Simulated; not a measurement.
**Quasiparticle gap of WO2 (2H monolayer)**

Aim: the quasiparticle gap of WO2 (2H monolayer), starting from PBEsol.

Method: PBEsol, then G0W0 on it, plane waves, PAW.

**1. Set-up**

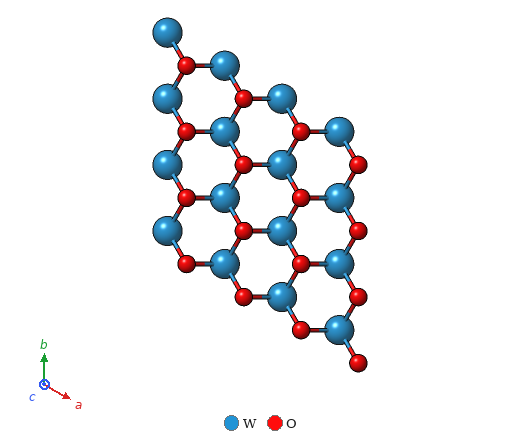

The starting structure, seen from above (tungsten blue, oxygen red). 4×4×1 cells are drawn.

The cell holds 3 atoms: 1 W and 2 O. Its edges and angles: a = 2.808 Å, b = 2.808 Å, c = 28.100 Å, α = 90.0°, β = 90.0°, γ = 120.0°. Vacuum lies along c.

Coordinates:

```cif
data_structure
_symmetry_space_group_name_H-M 'P 1'
_symmetry_Int_Tables_number 1
_cell_length_a 2.8080
_cell_length_b 2.8080
_cell_length_c 28.1000
_cell_angle_alpha 90.000
_cell_angle_beta 90.000
_cell_angle_gamma 120.000
_cell_volume 191.88
loop_
_atom_site_label
_atom_site_type_symbol
_atom_site_fract_x
_atom_site_fract_y
_atom_site_fract_z
_atom_site_occupancy
W1 W 0.33333 0.66667 0.50000 1
O2 O 0.66667 0.33333 0.54369 1
O3 O 0.66667 0.33333 0.45631 1
```

The structure was relaxed with PBEsol. The runs that relaxed it are not among those shown. Spin-orbit coupling is left out unless a step names it. The Coulomb interaction is cut off across the vacuum.

The logs state that the PAW files were generated under PBE.

**2. The PBEsol band structure**

Levels along a band path and on the mesh show where this functional puts the band edges.

This step: DFT, PBEsol, plane waves, PAW; PAW set soft_1.

input.yaml reads:

```yaml
crystal:
  lattice:
    - [2.8079840141, 0.0, 0.0]
    - [-1.4039920071, 2.4317854897, 0.0]
    - [0.0, 0.0, 28.1]
  atoms:
    - { symbol: W, position: [0.3333333333, 0.6666666667, 0.5] }
    - { symbol: O, position: [0.6666666667, 0.3333333333, 0.543690874] }
    - { symbol: O, position: [0.6666666667, 0.3333333333, 0.456309126] }
  periodic: [true, true, false]
kpoints:
  mp_grid: { grid: [9, 9, 1] }
  band_path:
    path:
      - [0, 0, 0]
      - [0.5, 0, 0]
      - [0.3333333333333, 0.3333333333333, 0]
      - [0, 0, 0]
    npoints: 10
hamiltonian:
  xc: pbesol
  pseudopotentials: { kind: paw, paw: { folder: soft_1 }, xc_functional: pbe }
scf:
  occupations: { method: fermi_dirac, width: 0.02 }
  n_extra_bands: 5
output:
  eigenvalues: true
  write_density: true
  write_potential: true
  elf: true
  volumetric_format: npy
```

Run with:

```bash
$ dft run input.yaml --threads 4 --pin off --max-ram 17510MiB --backend cpu --events-out ev --progress --plain --runs-dir out
```

Numbers of over 12 decimals in the logs are rounded to 6 here.

Output:

```text
scf.n_extra_bands = 5 over 13 filled bands (N_el = 26.0): the run solves 18 bands
Engine: dft, aarch64-unknown-linux-gnu
Pseudopotentials: kind: paw
Pseudopotential: W, paw, valence charge 14, recommended cutoff 420 eV (normal), soft_1/W.paw
Pseudopotential: O, paw, valence charge 6, recommended cutoff 420 eV (normal), soft_1/O.paw
Functional definition: PBEsol
  exchange = pbesol_x
  correlation = pbesol_c
Crystal: 3 atoms, lattice volume = 191.878 Å³
Basis set: ecut = 420 eV, 3777 PW (Γ)
Bands: 18, of which v1, the nominal top of the filled ones, is band 13 counted from 1 (12 counted from 0)
Symmetry: 12 space group operations
Space group: P-6m2 (ITA 187), of the structure as read, at distance tolerance 5.8e-5 Å
k-points: 12 of 81 (time reversal used)
Non-local potential: W, projectors of the file, l = 0: 3, l = 1: 2, l = 2: 2, l = 3: 1
Non-local potential: O, projectors of the file, l = 0: 2, l = 1: 2, l = 2: 1
PAW form: soft (Blöchl's): semilocal exchange-correlation on the pseudo side does not see the compensation charge
PAW frozen core: W, regenerated for the run's functional, and the local potential with it (the file was generated under x = pbe(κ = 0.804, μ = 0.219515), c = pbe(β = 0.066725))
PAW frozen core: O, regenerated for the run's functional, and the local potential with it (the file was generated under x = pbe(κ = 0.804, μ = 0.219515), c = pbe(β = 0.066725))
PAW one-centre angular grid: W, 590 points (default); XC on 64 Gauss nodes
PAW one-centre angular grid: O, 110 points (default); XC on 64 Gauss nodes
Initial density: superposition of atomic densities (neutral atoms: chi_scale 0, normalization atom)
Initial wavefunctions: pseudopotential atomic-orbital guess
Functional: x = pbesol(κ = 0.804, μ = 0.123457), c = pbesol(β = 0.046)
SCF iter   1: F=—  HF=-11382.343324 eV  |F-HF|=—  |Δ(HF+E_count)|=         —  Δρ=6.68e-2  dr2=9.21e0  ethr=3.10e-3  ⟨swp⟩=14.4  Hψ=2038  notcnv=0
preconditioner: auto → none  [insulator: Δε(μ)=1.940 eV  Ē_g=14.319 eV  σ=0.020 eV  W_gap=1.00  n_scr=16 (ndim 8)  ℏωp=11.4 eV  f_vac=0.795  D(μ)=0.00/eV (n_scr^D=0)  ε∞_Penn≈1.6]
SCF iter   2: F=—  HF=-11382.647089 eV  |F-HF|=—  |Δ(HF+E_count)|=   3.04e-1  Δρ=7.88e-2  dr2=1.34e1  ethr=3.10e-3  ⟨swp⟩=6.6  Hψ=983  notcnv=0  defer=12
preconditioner: auto → LDOS  [insulator: Δε(μ)=0.125 eV  Ē_g=11.962 eV  σ=0.020 eV  W_gap=0.91  n_scr=16 (ndim 8)  ℏωp=11.4 eV  f_vac=0.802  D(μ)=0.14/eV (n_scr^D=2)  ε∞_Penn≈1.9  β→1.0]
SCF iter   3: F=—  HF=-11380.235479 eV  |F-HF|=—  |Δ(HF+E_count)|=    2.41e0  Δρ=1.18e-2  dr2=7.90e-2  ethr=3.10e-3  ⟨swp⟩=5.3  Hψ=769  notcnv=0  defer=11
SCF iter   4: F=—  HF=-11380.225103 eV  |F-HF|=—  |Δ(HF+E_count)|=   1.04e-2  Δρ=2.40e-3  dr2=1.16e-2  ethr=3.04e-4  ⟨swp⟩=4.3  Hψ=701  notcnv=0  defer=12
SCF iter   5: F=—  HF=-11380.223374 eV  |F-HF|=—  |Δ(HF+E_count)|=   1.73e-3  Δρ=8.51e-4  dr2=2.44e-3  ethr=4.45e-5  ⟨swp⟩=3.1  Hψ=468  notcnv=0  defer=12
SCF iter   6: F=—  HF=-11380.222892 eV  |F-HF|=—  |Δ(HF+E_count)|=   4.81e-4  Δρ=1.95e-4  dr2=8.94e-5  ethr=9.37e-6  ⟨swp⟩=3.8  Hψ=523  notcnv=0  defer=12
SCF iter   7: F=—  HF=-11380.222965 eV  |F-HF|=—  |Δ(HF+E_count)|=   7.26e-5  Δρ=3.31e-5  dr2=2.12e-6  ethr=3.44e-7  ⟨swp⟩=3.8  Hψ=443  notcnv=0  defer=12
SCF iter   8: F=—  HF=-11380.222965 eV  |F-HF|=—  |Δ(HF+E_count)|=   3.19e-7  Δρ=9.32e-6  dr2=2.69e-7  ethr=8.15e-9  ⟨swp⟩=3.8  Hψ=488  notcnv=0  defer=12
SCF iter   9: F=-11380.222965 eV  HF=-11380.222965 eV  |F-HF|=7.57e-10  |Δ(HF+E_count)|=   5.53e-8  Δρ=8.12e-7  dr2=6.23e-10  ethr=3.85e-10  ⟨swp⟩=18.0  Hψ=1132  notcnv=0
SCF 1 converged in 9 iterations: F = -11380.222965 eV  dr2 = 6.23e-10
  greatest PAW one-centre occupation: 0.999 electrons in one spin orbital (limit 2), on the W atom at site 0 (counted from 0), in its partial waves of l = 0
NSCF: frozen V_eff on 31 k-points
WARN: The output density's exchange-correlation potential varies sharply where the density is thin. Do not read a vacuum level from v_tot or v_xc, or from such a field of the output density. On a cell that repeats whose density bears no net charge and no dipole along the vacuum's axis use v_es (v_loc + v_h of the components); under efield.dipole_correction with no amplitude use v_es + v_field, which holds any externa [...]
SCF converged after 9 iterations
Free energy (F): -11380.222965 eV
Harris-Foulkes:  -11380.222965 eV  (|F-HF|=7.57e-10)
Internal energy: -11380.222965 eV  (E = F + TS)
E sigma→0 (E₀):  -11380.222965 eV
Fermi energy:    -5.605160 eV
--- Per-component energies (eV) ---
  E_band       = -704.778490
  E_kinetic    = 757.430907
  E_local      = -54345.148109  (includes V_loc(G=0)·N_el)
  E_nonlocal   = 81.855631
  E_hartree    = 26731.147348
  E_xc         = -406.937085
  E_vxc        = -412.008820  (∫ρ·V_xc dr)
  E_paw        = -8763.932854  (= ΣΔE_a)
  E_vpaw       = -249.205379  (= ΣTr[D̂ρ^β])
  E_aug_tail   = 0.001698  (compensation charges beyond the density's cutoff)
  E_ewald      = 24565.067065
  E_core_change = 0.292434  (= ΣΔE_core)
  E_smearing   = -0.000000  (= −TS)
  E_closure    = -0.000000  (closes the sum)
  Σ components = -11380.222965   (vs F -11380.222965, Δ=0.00e0)
--- Band table (eV; the first three rows and the last of 12) ---
  k-point 0: bands = [... 9 lower, -10.9188, -10.9188, -9.9467, -6.3155, -4.3543, -4.3543, -3.3879, -3.3186, ... 1 higher]
  k-point 1: bands = [... 9 lower, -11.3702, -11.1615, -9.6942, -6.7485, -4.2911, -4.1173, -3.5062, -2.9830, ... 1 higher]
  k-point 2: bands = [... 9 lower, -11.7004, -11.5193, -9.6245, -7.7378, -4.0068, -3.6157, -3.4523, -2.2205, ... 1 higher]
  k-point 11: bands = [... 9 lower, -12.1719, -10.8392, -10.3144, -7.9497, -4.8810, -1.7214, -1.6001, -1.1146, ... 1 higher]
```

Wall time 5.5 s (4 threads of Arm Neoverse N1, shared host); peak memory 0.41 GiB; 20 s of CPU time.

The column dr2 measures how far the density is from self-consistency, as an energy; F and HF (Harris–Foulkes) agree once it is small.

Numbers from this step:

```yaml
filled_bands: 13
gap: 1.434 eV
valence_top_at: Γ
conduction_bottom_at: K
least_direct_gap: 1.961 eV
cell_height: 28.1 Å
thickness_between_outer_atoms: 2.455 Å
ionisation_potential_top_face: 6.315 eV
electron_affinity_top_face: 4.881 eV
```

Over mesh and path the gap is 1.434 eV, from k = Γ to k = (0.333, 0.333, 0.000). The least direct gap found is 1.961 eV, at k = Γ. The program's warnings for this run: xc potential rough in thin density.

Electronic bands along the path, in eV, zero at the top of the highest nominally filled band:

| point | band 10 | band 11 | band 12 | band 13 | band 14 | band 15 | band 16 | band 17 |
| --- | --- | --- | --- | --- | --- | --- | --- | --- |
| Γ | -4.60 | -4.60 | -3.63 | 0.00 | 1.96 | 1.96 | 2.93 | 3.00 |
| M | -6.25 | -4.08 | -3.62 | -1.48 | 3.36 | 3.76 | 3.82 | 5.34 |
| K | -5.86 | -4.52 | -4.00 | -1.63 | 1.43 | 4.59 | 4.72 | 5.20 |
| Γ | -4.60 | -4.60 | -3.63 | 0.00 | 1.96 | 1.96 | 2.93 | 3.00 |

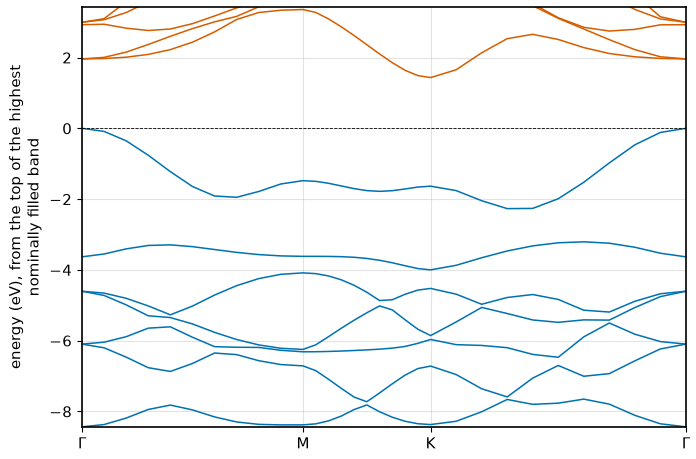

Electronic bands along the path; lines of filled and empty bands in two colours.

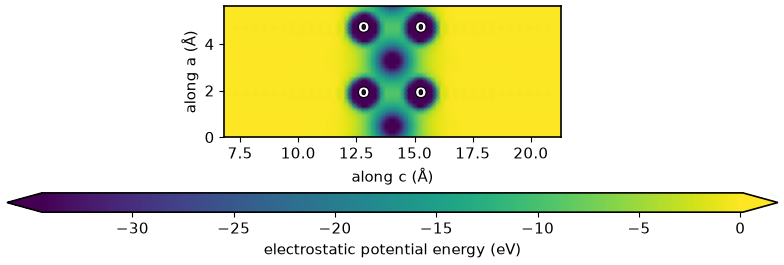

Electrostatic potential energy in the ca plane at fractional y = 0.333, with atoms of O within 0.2 Å of it. With pseudopotentials it is smooth inside the atoms' cores, unlike the true potential. The far vacuum is left out of the map.

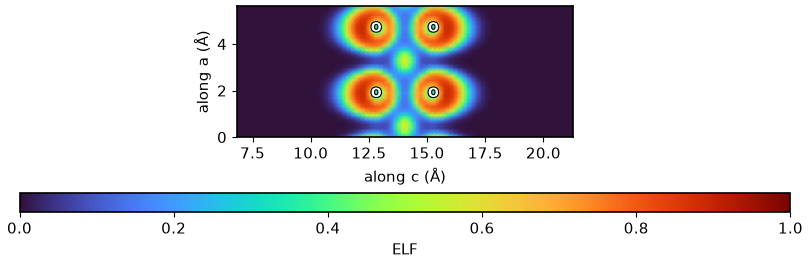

ELF in the ca plane at fractional y = 0.333, with atoms of O within 0.2 Å of it. It is the smooth field of the valence electrons, not physical close to the nuclei. The far vacuum is left out of the map.

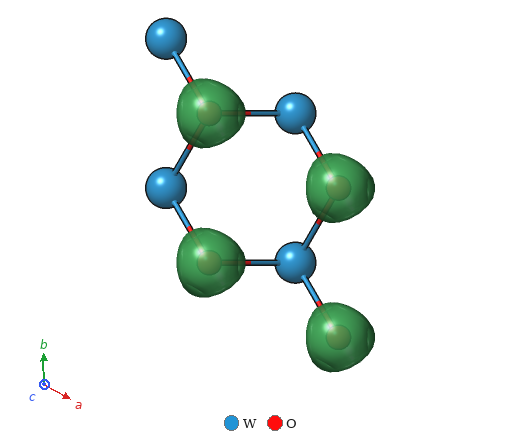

Surface of ELF = 0.81. 2×2×1 cells are drawn.

**3. G0W0 on the 6×6×1 mesh**

G0W0 replaces the xc potential by a self-energy built once from the orbitals of the start. Levels are corrected in the window of bands that the input names, at points of the mesh.

This step: G0W0 on PBEsol, plane waves, PAW; PAW set soft_1.

input.yaml, the sections that differ from step 2:

```yaml
kpoints:
  mp_grid: { grid: [6, 6, 1] }
scf:
  occupations: { method: fixed }
  convergence: { dr2_threshold: 1.0e-10 }
gw:
  n_empty_bands: 372
  ecut_chi: 90.0
  qp_bands: [v2, c2]
  qp_kpoints: band_edges
  screening: { model: contour_deformation }
# crystal, hamiltonian: as in step 2
# output: removed
```

Output:

```text
[...]
Crystal: 3 atoms, lattice volume = 191.878 Å³
Basis set: ecut = 420 eV, 3777 PW (Γ)
Bands: 17, of which v1, the nominal top of the filled ones, is band 13 counted from 1 (12 counted from 0)
Symmetry: 12 space group operations
[...]
k-points: 7 of 36 (time reversal used)
[...]
SCF iter   1: F=—  HF=-11382.342935 eV  |F-HF|=—  |Δ(HF+E_count)|=         —  Δρ=6.68e-2  dr2=9.21e0  ethr=3.10e-3  ⟨swp⟩=7.9  Hψ=827  notcnv=0  defer=10
[...]
SCF iter  11: F=-11380.222976 eV  HF=-11380.222976 eV  |F-HF|=7.28e-12  |Δ(HF+E_count)|=  1.07e-10  Δρ=1.41e-7  dr2=5.35e-11  ethr=1.00e-12  ⟨swp⟩=12.4  Hψ=684  notcnv=0
SCF 1 converged in 11 iterations: F = -11380.222976 eV  dr2 = 5.35e-11
[...]
NSCF: frozen V_eff on 7 k-points
G₀W₀ screening: q 1/7
[... further progress lines ...]
SCF converged after 11 iterations
Free energy (F): -11380.222976 eV
[...]
Internal energy: -11380.222976 eV  (E = F + TS)
E sigma→0 (E₀):  -11380.222976 eV
Fermi energy:    -6.316725 eV
[...]
--- Band table (eV; the first three rows and the last of 7) ---
  k-point 0: bands = [... 9 lower, -10.9206, -10.9206, -9.9483, -6.3167, -4.3550, -4.3550, -3.3891, -3.3201]
  k-point 1: bands = [... 9 lower, -11.7191, -11.4169, -9.6119, -7.2301, -4.1886, -3.8695, -3.5511, -2.6283]
  k-point 2: bands = [... 9 lower, -12.2226, -10.8441, -9.7971, -8.2794, -3.3600, -3.1997, -2.9868, -1.4703]
  k-point 6: bands = [... 9 lower, -12.1731, -10.8412, -10.3162, -7.9495, -4.8826, -1.7227, -1.6002, -1.1162]
--- G₀W₀: contour deformation, 7 samples at zero and on the imaginary axis and 2 off it, 36 q-points, 372 empty bands' worth ---
  eigenvalues of the whole cell's RPA ε∞ on this k-mesh (on a slab, of 1 + 4πα/V) = 1.1170, 2.8210, 2.8210; static W/v taken at q = 0 is 0.560069
  bands read: the sum over 385 bands ends inside a degenerate multiplet in 1 slot, whose members it reads at an even weight; the widest, k=0: bands 385 to 386 (counted from 1) at 1/2 each
  gw.qp_kpoints: band_edges: 6 of 7 stored k-points solved, in 1 pass; an edge of the gap read off the rows below is read off those points alone
    valence top: of the k-points left out ik 5 came nearest to being solved in a further pass, in band 13 (counted from 1, as in the quasiparticle table): it holds the edge there only if its correction is more favourable than any solved in that band by at least 2.006 eV; those differ by 0.119 eV
    conduction bottom: of the k-points left out ik 5 came nearest to being solved in a further pass, in band 14 (counted from 1, as in the quasiparticle table): it holds the edge there only if its correction is more favourable than any solved in that band by at least 1.102 eV; those differ by 0.109 eV
    ik  band        ε_KS         Σx   Σc(E_QP)       V_xc       Z   E_QP_lin       E_QP  E_QP is
     0    12     -9.9483   -25.0730     4.9720   -19.5961  0.7019   -10.4627   -10.4532  root
     0    13     -6.3167   -21.9551     1.3354   -20.4292  0.7444    -6.5080    -6.5073  root
     0    14     -4.3550   -18.2066    -3.3410   -22.5692  0.7366    -3.3004    -3.3334  root
     0    15     -4.3550   -18.2066    -3.3410   -22.5692  0.7366    -3.3004    -3.3334  root
     1    12     -9.6119   -25.8759     4.8774   -20.5448  0.7080   -10.0723   -10.0656  root
     1    13     -7.2301   -22.7649     1.7410   -20.8097  0.7384    -7.4453    -7.4443  root
     1    14     -4.1886   -17.9312    -3.6272   -22.5754  0.7388    -3.1381    -3.1716  root
     1    15     -3.8695   -17.3237    -3.6501   -21.9422  0.7347    -2.8691    -2.9011  root
     2    12     -9.7971   -26.1707     5.0306   -20.6760  0.7010   -10.2685   -10.2612  root
     2    13     -8.2794   -22.0544     1.9893   -19.7644  0.7345    -8.5825    -8.5800  root
     2    14     -3.3600   -17.7536    -4.4311   -23.1890  0.7363    -2.3169    -2.3557  root
     2    15     -3.1997   -17.6598    -4.2369   -22.8773  0.7213    -2.1784    -2.2191  root
     3    12     -9.9345   -26.4024     5.1685   -20.7623  0.6978   -10.4140   -10.4061  root
     3    13     -7.7947   -22.3242     2.0754   -19.9396  0.7429    -8.1065    -8.1040  root
     3    14     -2.9589   -17.9570    -4.6199   -23.5438  0.7162    -1.9497    -1.9920  root
     3    15     -2.5524   -15.6816    -5.1008   -21.8444  0.7286    -1.4431    -1.4904  root
     4    12     -9.5510   -26.3978     4.9279   -21.0337  0.7081    -9.9937    -9.9872  root
     4    13     -8.3058   -22.3214     1.9689   -20.0786  0.7315    -8.5818    -8.5797  root
     4    14     -3.8044   -17.2723    -3.7892   -22.0371  0.7385    -2.7965    -2.8287  root
     4    15     -3.2085   -15.5110    -5.0696   -21.6292  0.7429    -2.1180    -2.1599  root
     6    12    -10.3162   -26.6526     5.2339   -20.9560  0.6880   -10.7870   -10.7788  root
     6    13     -7.9495   -22.0519     1.3754   -20.4730  0.7465    -8.1539    -8.1530  root
     6    14     -4.8826   -17.3664    -3.5864   -21.8656  0.7502    -3.9456    -3.9698  root
     6    15     -1.7227   -17.1610    -5.8312   -24.0686  0.6968    -0.5929    -0.6464  root
```

Run time: 3.5 min. Hardware: 4 threads; peak memory 2.5 GiB.

Numbers from this step:

| Property | Result |
| --- | --- |
| bands summed | 385 |
| plane waves in the screening matrix | 367 |
| q-points in the mesh | 36 |
| G0W0 gap over the corrected points | 2.537 eV |
| k of the valence top | 0, 0, 0 |
| k of the conduction bottom | 0.3333, 0.3333, 0 |
| starting gap on the mesh | 1.434 eV |
| Z at the valence top | 0.7444 |
| Z at the conduction bottom | 0.7502 |
| least direct G0W0 gap over the corrected points | 3.174 eV |

Over 6 of 7 irreducible mesh points the G0W0 gap is 2.537 eV, from k = Γ to k = (0.333, 0.333, 0.000). The PBEsol gap of this run on the mesh is 1.434 eV. The two states that bound the G0W0 gap lie that far apart at the start, so the correction of the gap is 2.537 − 1.434 = +1.103 eV. The start of this run differs from the step before in mesh (9×9×1 and 6×6×1).

Labels follow the order of the start: v1 is the top filled band, c1 the lowest empty one; levels that stay degenerate share a row, the window can cut a multiplet, doubted levels are not marked in this list, bands outside the window were not corrected, and the list may be a part of the corrected levels. Levels before and after the correction, in eV, zero at the valence-band top of each column:

|  | conduction bottom | valence top |
| --- | --- | --- |
| Kohn-Sham | 1.43 | 0.00 |
| G0W0 | 2.54 | 0.00 |

|  | level | occupation | energy (eV) |
| --- | --- | --- | --- |
| Kohn-Sham | Γ v2 | 2 | -3.632 |
| Kohn-Sham | Γ v1 | 2 | 0.000 |
| Kohn-Sham | Γ c1-c2 | 0 | 1.962 |
| Kohn-Sham | (0.333 0.333 0) v2 | 2 | -4.000 |
| Kohn-Sham | (0.333 0.333 0) v1 | 2 | -1.633 |
| Kohn-Sham | (0.333 0.333 0) c1 | 0 | 1.434 |
| Kohn-Sham | (0.333 0.333 0) c2 | 0 | 4.594 |
| G0W0 | Γ v2 | 2 | -3.946 |
| G0W0 | Γ v1 | 2 | 0.000 |
| G0W0 | Γ c1-c2 | 0 | 3.174 |
| G0W0 | (0.333 0.333 0) v2 | 2 | -4.272 |
| G0W0 | (0.333 0.333 0) v1 | 2 | -1.646 |
| G0W0 | (0.333 0.333 0) c1 | 0 | 2.537 |
| G0W0 | (0.333 0.333 0) c2 | 0 | 5.861 |

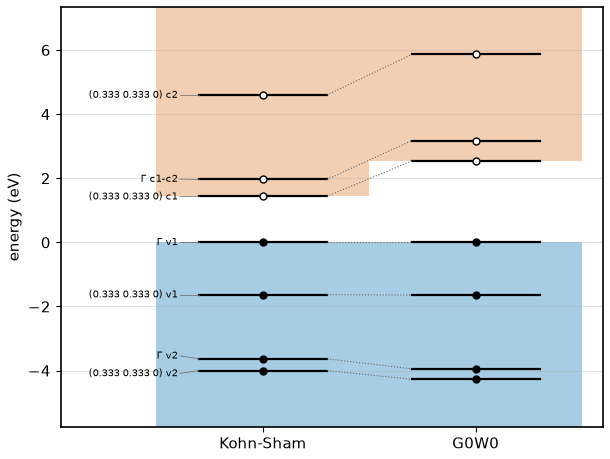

Levels before and after the correction. Shaded: valence and conduction bands. Filled marks are occupied levels, open marks empty ones.

The parts of the quasiparticle energy for the two states that bound the G0W0 gap, in eV on the run's own scale (QP = start + Σx + Σc − Vxc, with Σc at the quasiparticle energy):

| edge | k | band | start | Σx | Σc | Vxc | Z | QP |
| --- | --- | --- | --- | --- | --- | --- | --- | --- |
| valence top | Γ | 13 | −6.317 | −21.955 | 1.335 | −20.429 | 0.744 | −6.507 |
| conduction bottom | (0.333, 0.333, 0.000) | 14 | −4.883 | −17.366 | −3.586 | −21.866 | 0.750 | −3.970 |

(Part 1 of 2 ends here.)

[Paths, hosts, dates, memory and timing lines, banners, echoed tables and standing remarks are left out of the program output.]

[Logs are printed without paths, hosts, clocks, repeated set-up lines and the standing remarks that a program may print on its own settings, such as how far it seeks lower states.]

[Runs of the session that timed out or met a known fault of the program may be left out.]

[Cells called generated may have been cut or substituted from an entry of the Crystallography Open Database or the Materials Project.]

[Hosts, paths, dates, database ids (printed as entryN), source tags and the programs' standing remarks are cut or masked in the printed files.]
